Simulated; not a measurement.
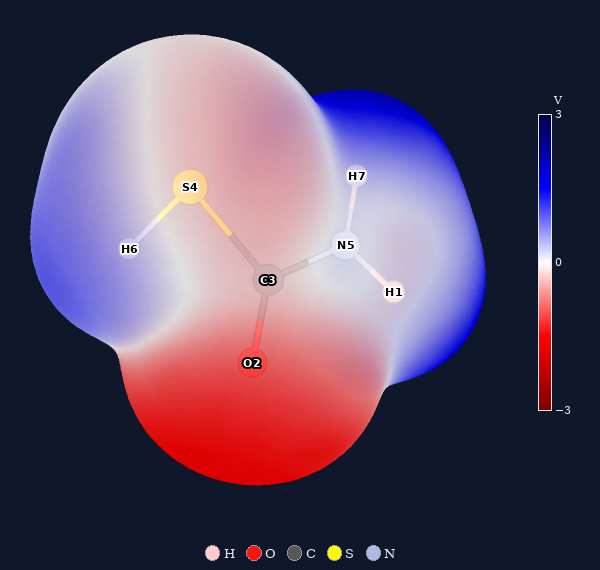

*CH$_{3}$NOS. The electrostatic potential painted on the density surface at 0.001 e/bohr³, seen at a tilt; red is negative and blue positive.*

The product side of a reaction path; geometry: PBE0-D4/def2-TZVP.

The calculation used RKS PBE0-D4/def2-TZVPP.

```xyz
7

H     0.9601   -0.0056   -1.6958
O     0.8214   -1.2418    0.4829
C     0.1690   -0.2886    0.1491
S    -1.0851    0.4659    1.1984
N     0.2810    0.3411   -1.0413
H    -0.8684   -0.4094    2.1888
H    -0.2779    1.1384   -1.2819
```

Where is the surface potential most negative and most positive?

The most negative region (about −1.5 V) lies over O2, the most positive (about +2.1 V) over H7. O2 is a likely acceptor of a hydrogen bond.

Timing: the PBE0-D4/def2-TZVPP run behind this (7 atoms in its input) took 2.4 s of wall time on 2 threads of Arm Neoverse V1. The host was shared, and the program was a development build.
